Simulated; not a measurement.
## Single-point calculation of YAl₂N₃

System: YAl₂N₃ (Pm, 12 atoms in the cell).
Method: DFT PBE, scalar-relativistic, plane waves, PAW.

The structure was made by a generator, so it may or may not be a known phase. The run did not end well.

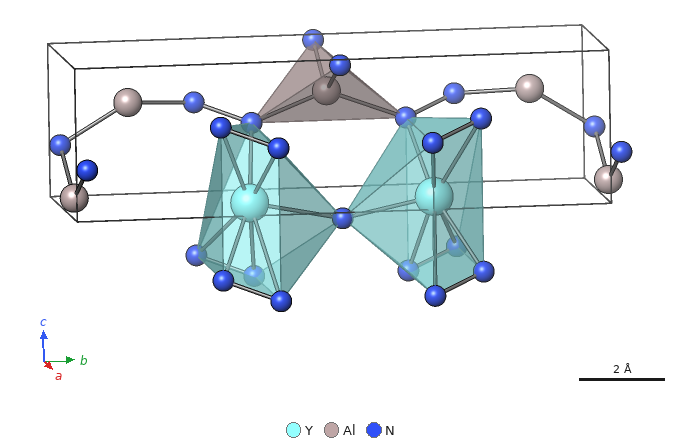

Figure 1. The structure (polyhedral view of the cell of the calculation, seen slightly off an axis; polyhedra are completed across the faces of the cell).

**Input file**
```yaml
crystal:
  lattice:
    - [3.3899750677, 0.0, 0.0]
    - [0.0, 12.9550724493, 0.0]
    - [-0.333767245, 0.0, 3.6442551278]
  atoms:
    - { symbol: "Y", position: [0.9159481948, 0.6726650093, 0.0707832646] }
    - { symbol: "Y", position: [0.9159481948, 0.3273349907, 0.0707832646] }
    - { symbol: Al, position: [0.4861136987, 0.8760957896, 0.6806672354] }
    - { symbol: Al, position: [0.4861136987, 0.1239042104, 0.6806672354] }
    - { symbol: Al, position: [0.4034948991, 0.5, 0.6978763255] }
    - { symbol: Al, position: [0.901814293, 0.0, 0.1394702581] }
    - { symbol: "N", position: [0.305636724, 0.7435767673, 0.63553177], spin: 1.0 }
    - { symbol: "N", position: [0.4684651165, 0.3557094797, 0.5161415116], spin: 1.0 }
    - { symbol: "N", position: [0.4684651165, 0.6442905203, 0.5161415116], spin: 1.0 }
    - { symbol: "N", position: [0.305636724, 0.2564232327, 0.63553177], spin: 1.0 }
    - { symbol: "N", position: [0.9345922604, 0.5, 0.9523968245], spin: 1.0 }
    - { symbol: "N", position: [0.4078236699, 0.0, 0.4039606767], spin: 1.0 }
basis:
  ecutwfc: 420
kpoints:
  mp_grid: { grid: [6, 2, 6] }
hamiltonian:
  xc: pbe
scf:
  occupations: { method: gaussian, width: 0.1 }
  lower_state_search: "off"
output:
  forces: true
  stress: true
  eigenvalues: true
  populations: true
magnetization:
  spin_polarized: true
```

Run as:
```bash
dft run input.yaml --threads 1 --pin off --max-ram 2560MiB --backend cpu --events-out ev --progress --plain --runs-dir out
```

**What the program printed**
```
Engine: dft, x86_64-unknown-linux-gnu
Pseudopotentials: kind: paw
Pseudopotential: Y, paw, valence charge 11, recommended cutoff 420 eV (normal), Y.paw
Pseudopotential: Al, paw, valence charge 3, recommended cutoff 420 eV (normal), Al.paw
Pseudopotential: N, paw, valence charge 5, recommended cutoff 420 eV (normal), N.paw
Functional definition: PBE
  parameter kappa = 0.804
  parameter beta = 0.06672455060314922
  exchange = pbe_x(kappa = kappa, mu = beta*pi^2/3)
  correlation = pbe_c(beta = beta)
Crystal: 12 atoms, lattice volume = 160.046 Å³
Basis set: ecut = 420 eV, 3137 PW (Γ), exchange–correlation on 48×180×50 points (8 copies of the dense FFT grid, shifted against one another)
Bands: 47, of which v1, the nominal top of the filled ones, is band 32 counted from 1 (31 counted from 0)
Symmetry: 2 space group operations
Space group: Pm (ITA 6), of the structure as read, at distance tolerance 5.4e-5 Å
Magnetic group: BNS 6.18 (UNI 25), of the structure as read, at distance tolerance 5.4e-5 Å
k-points: 40 of 72 (time reversal used)
Non-local potential: Y, projectors of the file, l = 0: 3, l = 1: 2, l = 2: 2, l = 3: 1
Non-local potential: Al, projectors of the file, l = 0: 2, l = 1: 2, l = 2: 1
Non-local potential: N, projectors of the file, l = 0: 2, l = 1: 2, l = 2: 1
PAW form: soft (Blöchl's): semilocal exchange-correlation on the pseudo side does not see the compensation charge
PAW one-centre angular grid: Y, 590 points (default); XC on 64 Gauss nodes
PAW one-centre angular grid: Al, 110 points (default); XC on 64 Gauss nodes
PAW one-centre angular grid: N, 110 points (default); XC on 64 Gauss nodes
Initial density: superposition of atomic densities (chi_scale 0.1, normalization cell, long waves kept (reshape's long-wave potential 0.59 eV rms))
Starting moments: Σ|m| = 6 μB on 6 of 12 sites
Initial wavefunctions: pseudopotential atomic-orbital guess
Functional: x = pbe(κ = 0.804, μ = 0.2195149727645171), c = pbe(β = 0.06672455060314922)
SCF iter   1: F=—  HF=-12160.251469 eV  |F-HF|=—  |Δ(HF+E_count)|=         —  Δρ=7.06e-2 (↑4.32e-2 ↓7.06e-2)  dr2=1.31e1  dr2_m=2.51e0  M=0.057 μB ∫|m|=1.488 μB  β_m=0.30  ethr=3.10e-3  ⟨swp⟩=6.8  Hψ=16271  notcnv=0
preconditioner: auto → Kerker (q_TF=auto, 2.342 Å⁻¹)  [metal: Δε(μ)=0.034 eV  Ē_g=10.928 eV  σ=0.100 eV  W_gap=0.19  n_scr=32 (ndim 8)  ℏωp=20.3 eV  f_vac=0.000  D(μ)=0.89/eV (n_scr^D=4)]
spin=Collinear: Kerker preconditioning applied to the charge; magnetization (m = ρ↑ − ρ↓) channel mixes plain (no charge-response kernel on spin).
SCF iter   2: F=—  HF=-12159.006023 eV  |F-HF|=—  |Δ(HF+E_count)|=    1.25e0  Δρ=4.60e-2 (↑3.35e-2 ↓4.60e-2)  dr2=5.48e0  dr2_m=1.35e0  M=0.047 μB ∫|m|=1.194 μB  β_m=0.30  ethr=3.10e-3  ⟨swp⟩=2.0  Hψ=6712  notcnv=0  defer=648
SCF iter   3: F=—  HF=-12158.125463 eV  |F-HF|=—  |Δ(HF+E_count)|=   8.81e-1  Δρ=2.85e-2 (↑2.85e-2 ↓2.29e-2)  dr2=1.16e0  dr2_m=7.33e-1  M=0.055 μB ∫|m|=0.976 μB  β_m=0.30  ethr=3.10e-3  ⟨swp⟩=2.4  Hψ=5490  notcnv=0  defer=648
SCF iter   4: F=—  HF=-12158.050193 eV  |F-HF|=—  |Δ(HF+E_count)|=   7.53e-2  Δρ=1.74e-2 (↑1.65e-2 ↓1.74e-2)  dr2=1.05e-1  dr2_m=4.03e-1  M=0.055 μB ∫|m|=0.775 μB  β_m=0.30  ethr=1.82e-3  ⟨swp⟩=3.2  Hψ=7167  notcnv=0  defer=665
SCF iter   5: F=—  HF=-12158.151841 eV  |F-HF|=—  |Δ(HF+E_count)|=   1.02e-1  Δρ=1.28e-2 (↑1.28e-2 ↓1.28e-2)  dr2=4.78e-2  dr2_m=2.29e-1  M=0.052 μB ∫|m|=0.625 μB  β_m=0.30  ethr=1.64e-4  ⟨swp⟩=2.0  Hψ=4196  notcnv=0  defer=665
SCF iter   6: F=—  HF=-12158.207362 eV  |F-HF|=—  |Δ(HF+E_count)|=   5.55e-2  Δρ=9.75e-3 (↑9.25e-3 ↓9.75e-3)  dr2=5.81e-3  dr2_m=1.32e-1  M=0.047 μB ∫|m|=0.506 μB  β_m=0.30  ethr=7.47e-5  ⟨swp⟩=2.0  Hψ=4732  notcnv=0  defer=665
SCF iter   7: F=—  HF=-12158.242240 eV  |F-HF|=—  |Δ(HF+E_count)|=   3.49e-2  Δρ=7.29e-3 (↑7.25e-3 ↓7.29e-3)  dr2=1.86e-3  dr2_m=7.72e-2  M=0.041 μB ∫|m|=0.411 μB  β_m=0.30  ethr=9.07e-6  ⟨swp⟩=2.0  Hψ=4897  notcnv=0  defer=665
Mixer restart at iter 7: flushing history
spin-set hold released at iteration 7 (site moments contracting): the magnetisation degrees of freedom join the quasi-Newton model from the next iteration; the mixer history was flushed
SCF iter   8: F=—  HF=-12158.262550 eV  |F-HF|=—  |Δ(HF+E_count)|=   2.03e-2  Δρ=5.63e-3 (↑5.58e-3 ↓5.63e-3)  dr2=1.59e-3  dr2_m=4.59e-2  M=0.034 μB ∫|m|=0.335 μB  β_m=0.64  ethr=2.91e-6  ⟨swp⟩=2.0  Hψ=4986  notcnv=0  defer=665
SCF iter   9: F=—  HF=-12158.293311 eV  |F-HF|=—  |Δ(HF+E_count)|=   3.08e-2  Δρ=5.50e-4 (↑5.50e-4 ↓4.48e-4)  dr2=4.16e-4  dr2_m=3.50e-4  M=0.003 μB ∫|m|=0.053 μB  β_m=0.82  ethr=2.49e-6  ⟨swp⟩=3.3  Hψ=6993  notcnv=0  defer=665
SCF iter  10: F=—  HF=-12158.293889 eV  |F-HF|=—  |Δ(HF+E_count)|=   5.78e-4  Δρ=1.66e-4 (↑9.60e-5 ↓1.66e-4)  dr2=2.69e-4  dr2_m=1.80e-5  M=0.001 μB ∫|m|=0.013 μB  β_m=0.91  ethr=6.50e-7  ⟨swp⟩=2.0  Hψ=5188  notcnv=0  defer=663
SCF iter  11: F=—  HF=-12158.293914 eV  |F-HF|=—  |Δ(HF+E_count)|=   2.55e-5  Δρ=8.73e-5 (↑8.73e-5 ↓6.85e-5)  dr2=6.02e-5  dr2_m=5.20e-7  M=0.000 μB ∫|m|=0.002 μB  β_m=0.79  ethr=4.20e-7  ⟨swp⟩=2.1  Hψ=4356  notcnv=0  defer=663
SCF iter  12: F=—  HF=-12158.293907 eV  |F-HF|=—  |Δ(HF+E_count)|=   7.54e-6  Δρ=3.39e-5 (↑3.39e-5 ↓2.78e-5)  dr2=3.24e-5  dr2_m=6.56e-7  M=-0.000 μB ∫|m|=0.002 μB  β_m=0.82  ethr=9.40e-8  ⟨swp⟩=2.1  Hψ=5386  notcnv=0  defer=663
SCF iter  13: F=—  HF=-12158.293905 eV  |F-HF|=—  |Δ(HF+E_count)|=   2.10e-6  Δρ=1.96e-5 (↑1.96e-5 ↓1.34e-5)  dr2=5.50e-6  dr2_m=8.50e-8  M=-0.000 μB ∫|m|=0.001 μB  β_m=0.72  ethr=5.07e-8  ⟨swp⟩=1.9  Hψ=3379  notcnv=0  defer=663
SCF iter  14: F=—  HF=-12158.293904 eV  |F-HF|=—  |Δ(HF+E_count)|=   5.70e-7  Δρ=8.34e-6 (↑8.34e-6 ↓6.30e-6)  dr2=7.53e-7  dr2_m=5.33e-8  M=-0.000 μB ∫|m|=0.001 μB  β_m=0.86  ethr=8.60e-9  ⟨swp⟩=2.0  Hψ=4286  notcnv=0  defer=663
SCF iter  15: F=—  HF=-12158.293904 eV  |F-HF|=—  |Δ(HF+E_count)|=   7.88e-8  Δρ=3.29e-6 (↑2.97e-6 ↓3.29e-6)  dr2=1.40e-7  dr2_m=1.62e-9  M=0.000 μB ∫|m|=0.000 μB  β_m=0.85  ethr=1.18e-9  ⟨swp⟩=2.0  Hψ=4792  notcnv=0  defer=663
iter 16 did not close the SCF: its close was put off for a magnetic moment that had not settled (scf_convergence_deferred on its scf_iter line)
SCF iter  16: F=-12158.293904 eV  HF=-12158.293904 eV  |F-HF|=2.44e-8  |Δ(HF+E_count)|=   1.47e-8  Δρ=1.77e-6 (↑1.77e-6 ↓1.75e-6)  dr2=3.28e-8  dr2_m=7.86e-10  M=0.000 μB ∫|m|=0.000 μB  β_m=0.80  ethr=1.56e-10  ⟨swp⟩=12.6  Hψ=16774  notcnv=0
```

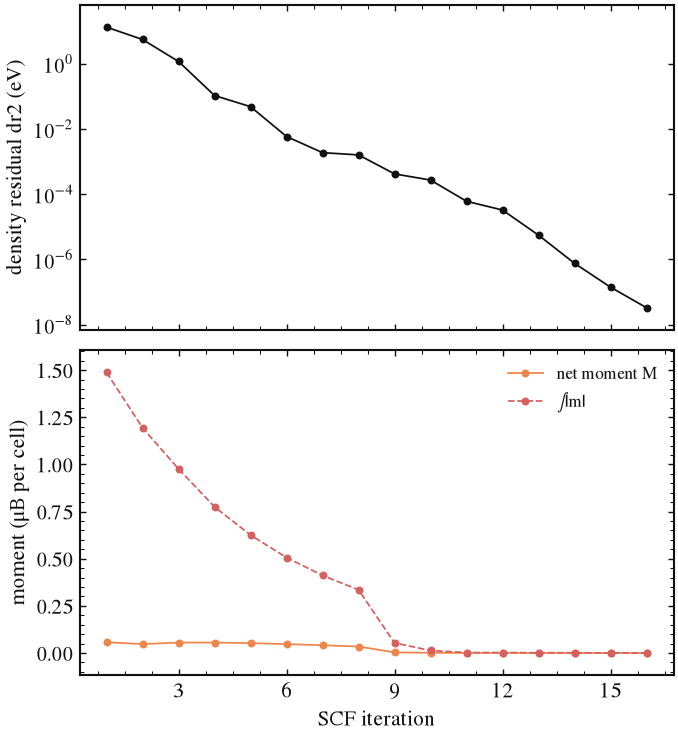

Figure 2. Convergence of the self-consistent field: density residual dr2 and magnetic moment against the SCF iteration. The run ended after 16 iterations. The net moment stays at 0.0 μB per cell, and ∫|m| falls to zero.

```
Error: SIGTERM received: cancelled by the caller after 16 completed SCF iterations
```

**Outcome**

```json
{"quantity": "outcome", "value": "stopped at the time limit"}
{"quantity": "space group (tolerance 0.01 Å)", "value": "Pm (6)"}
{"quantity": "hardware", "value": "1 thread of AMD EPYC (Zen 3), 32 GiB of memory available, shared host"}
{"quantity": "wall time", "value": "63 s"}
{"quantity": "peak memory", "value": "0.66 GiB"}
```

**What went wrong**

The run was cut off by its time limit, so the output is incomplete.
